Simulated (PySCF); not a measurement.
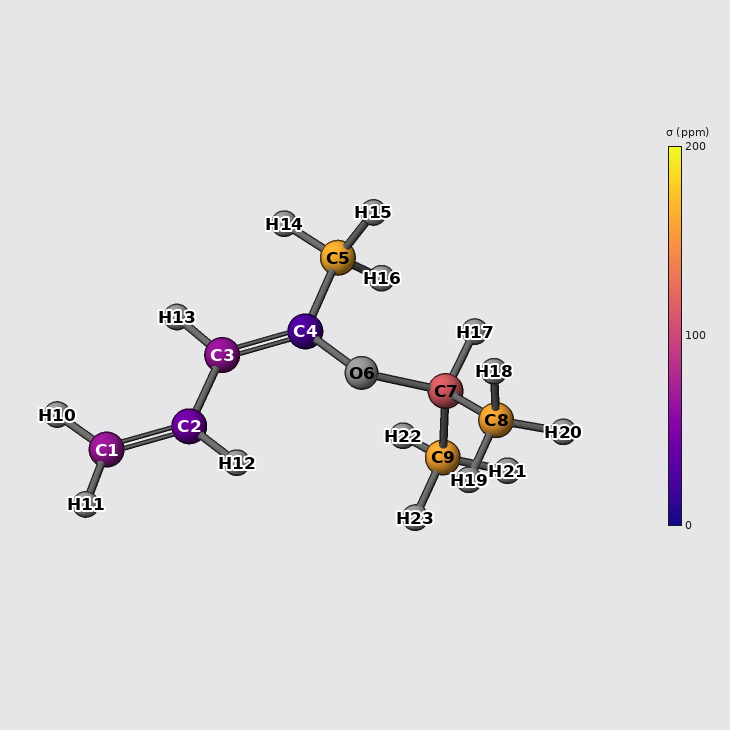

Atoms are coloured by their isotropic NMR shieldings (C only, the others grey). The computed structure is the end point of a PBE0-D3(BJ)/def2-SVP optimisation. No frequency run is at hand to confirm it as a minimum. Method: GIAO PBE0/pcSseg-1 NMR shielding, non-relativistic, IEF-PCM cyclohexane (PySCF 2.14.0).

List the isotropic NMR shieldings of the C atoms.

| atom | σ (ppm) |
| --- | --- |
| C1 | 68.5 |
| C2 | 44.7 |
| C3 | 66.3 |
| C4 | 26.0 |
| C5 | 165.0 |
| C7 | 115.8 |
| C8 | 160.4 |
| C9 | 162.1 |

Run time: the PBE0/pcSseg-1 NMR shielding run behind this (23 atoms in its input) took 36 s (wall time) on one thread (processor not recorded).
